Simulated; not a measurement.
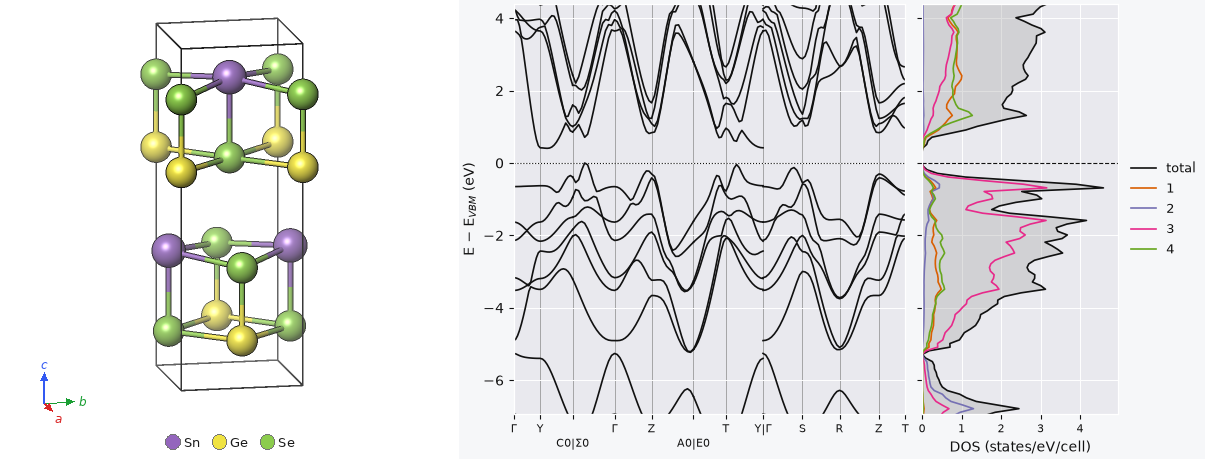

Band structure and density of states, beside the structure. Energies are counted from the top of the valence band. The partial curves are projected on Löwdin-orthogonalised atomic shells.

System: SnGeSe₂, space group Amm2, 4 atoms in the cell; a = 4.19 Å, b = 6.24 Å, c = 6.24 Å, α = 39.13°, β = 90.00°, γ = 90.00°.

Computed with an electronic-structure code: DFT PBE, scalar-relativistic, plane waves, PAW, no spin polarisation, 8×10×10 k mesh, 420 eV cutoff, Gaussian smearing of 0.02 eV.

Assign each number in the legend. The candidates: Ge 4p, Se 4p, Sn 5p, Sn 5s.

1 is Sn 5p; 2 is Sn 5s; 3 is Se 4p; 4 is Ge 4p.

What does the band structure say about the gap?

The bands leave a gap. The gap along this path is 0.41 eV and indirect, from the valence-band top between Σ0 and Γ to the conduction-band bottom between Y and C0; the smallest direct gap is 0.64 eV, between T and Y.

The structure is an invented one, so it need not be a known or stable phase.

Time and hardware: the PBE single point behind this (4 atoms in its input) took 3.4 min of wall time on one thread of Intel Xeon Platinum 8488C (Sapphire Rapids), with a peak memory of 1.3 GiB. The host was shared, and the program was a development build.
